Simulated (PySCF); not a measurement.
## NMR shielding calculation of C$_{6}$H$_{4}$S$_{2}$

The run: NMR shielding calculation of C$_{6}$H$_{4}$S$_{2}$ (thieno[3,2-b]thiophene). Method and program: GIAO KT2/pcSseg-1 NMR shielding, non-relativistic, gas phase (PySCF 2.14.0).

The geometry comes from this level: GFN2-xTB, MD frame at 1350 fs, 200 K. Figures and captions count atoms from 1; the log counts them from 0 in places.

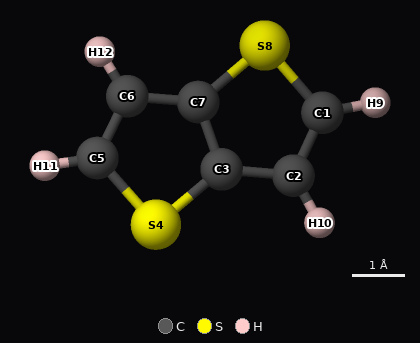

Figure 1. The structure as given in the input (ball-and-stick view, seen at a tilt; atoms are numbered from 1 in the order of the input). Bond lengths as drawn: C–C 1.35 to 1.42 Å, C–H 1.03 to 1.06 Å and C–S 1.69 to 1.74 Å.

Input
```
{"job": {"kind": "nmr", "xc": "KT2", "basis": "pcSseg-1", "pop": false}, "charge": 0, "multiplicity": 1}
C     -1.806194     0.701634    -1.377516
C     -0.931242    -0.223169    -1.873573
C      0.185268    -0.351241    -1.010319
S      1.575542    -1.312605    -0.983643
C      2.073592    -0.610692     0.523768
C      1.201521     0.314743     0.983300
C      0.091891     0.439662     0.143065
S     -1.284319     1.457831     0.093682
H     -2.747654     0.962569    -1.798642
H     -1.045301    -0.776900    -2.764509
H      2.966521    -0.872306     1.001185
H      1.374514     0.849023     1.841623
```

The first line tells a small driver script what to run in PySCF; the rest is the geometry in Å.

Hardware: 1 CPU thread, shared host.

Launched with:
```bash
OMP_NUM_THREADS=1 python <driver script> task.json out
```

The program's output
```
coarse grid: 12248 points
cycle   1  E = -1037.6944184200  dE =  1.569e+00  |g| = 4.692e-01  |ddm| = 4.126e+00
cycle   2  E = -1037.5727539741  dE =  1.217e-01  |g| = 7.976e-01  |ddm| = 1.478e+00
cycle   3  E = -1037.7455959833  dE = -1.728e-01  |g| = 1.756e-01  |ddm| = 1.184e+00
cycle   4  E = -1037.7526674536  dE = -7.071e-03  |g| = 6.773e-02  |ddm| = 2.678e-01
cycle   5  E = -1037.7538461279  dE = -1.179e-03  |g| = 1.691e-02  |ddm| = 8.539e-02
cycle   6  E = -1037.7539234551  dE = -7.733e-05  |g| = 3.907e-03  |ddm| = 2.551e-02
cycle   7  E = -1037.7539255666  dE = -2.111e-06  |g| = 2.622e-03  |ddm| = 6.966e-03
final grid: 112232 points
cycle   8  E = -1037.8145031143  dE = -1.574e-04  |g| = 2.587e-02  |ddm| = 9.247e-02
cycle   9  E = -1037.8139233133  dE =  5.798e-04  |g| = 5.121e-02  |ddm| = 8.426e-02
cycle  10  E = -1037.8146331040  dE = -7.098e-04  |g| = 8.616e-03  |ddm| = 6.966e-02
cycle  11  E = -1037.8146510635  dE = -1.796e-05  |g| = 3.546e-03  |ddm| = 1.242e-02
cycle  12  E = -1037.8146546906  dE = -3.627e-06  |g| = 4.899e-04  |ddm| = 4.612e-03
cycle  13  E = -1037.8146547471  dE = -5.652e-08  |g| = 2.153e-04  |ddm| = 8.191e-04
cycle  14  E = -1037.8146547605  dE = -1.338e-08  |g| = 3.157e-05  |ddm| = 2.922e-04
cycle  15  E = -1037.8146547607  dE = -1.983e-10  |g| = 1.725e-05  |ddm| = 4.830e-05
```

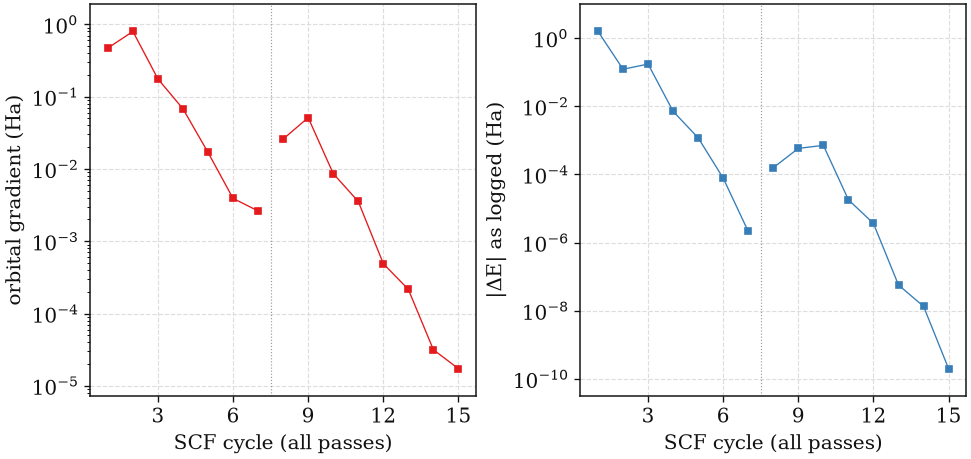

Figure 2. Convergence of the self-consistent field: orbital gradient and size of the energy change against the SCF cycle. The dotted line marks the change from a coarse to the final integration grid. The first 7 cycles use a coarse grid, the final grid takes over at cycle 8, and the field converges after 15 cycles in all.

```
converged SCF energy = -1037.8146547607

GIAO shielding tensors (ppm)
atom      isotropic    diamagn.    paramagn.     s11        s22        s33       span
  0 C       60.589     260.890    -200.301    -13.267     69.169    125.865    139.133
  1 C       71.055     248.189    -177.134     -2.569     56.439    159.294    161.863
  2 C       50.635     263.793    -213.158      7.323     32.506    112.076    104.753
  3 S      362.319    1058.454    -696.135    239.534    364.363    483.061    243.527
  4 C       62.409     260.822    -198.412    -14.577     76.674    125.131    139.707
  5 C       72.692     247.716    -175.024     -4.387     58.170    164.292    168.679
  6 C       51.728     261.217    -209.488     10.637     34.764    109.783     99.146
  7 S      357.609    1058.679    -701.071    219.401    370.781    482.645    263.244
  8 H       24.657      30.454      -5.797     20.893     25.193     27.884      6.991
  9 H       24.577      31.102      -6.525     20.575     26.182     26.974      6.399
 10 H       24.901      31.473      -6.572     21.348     25.695     27.659      6.311
 11 H       25.243      32.657      -7.414     21.296     26.394     28.040      6.745
```

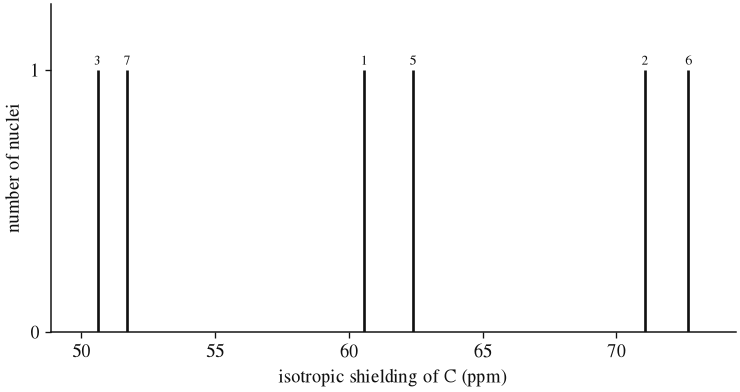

Figure 3. Isotropic shieldings of the carbon nuclei in this fixed geometry, labelled by atom number; shielding grows to the right, so chemical shift grows to the left. The least shielded is C3 (50.6 ppm), the most shielded C6 (72.7 ppm).

Summary

- outcome: converged
- total energy: −1037.814655 hartree
- HOMO: −5.41 eV
- LUMO: −1.62 eV
- dipole moment: 0.05 D
- isotropic shielding, C: 50.6 to 72.7 ppm
- isotropic shielding, S: 357.6 to 362.3 ppm
- isotropic shielding, H: 24.6 to 25.2 ppm
- wall time: 28 s
- peak memory: 0.64 GiB

Hardware used: one thread of AMD EPYC 7B13. The machine was shared with other jobs.
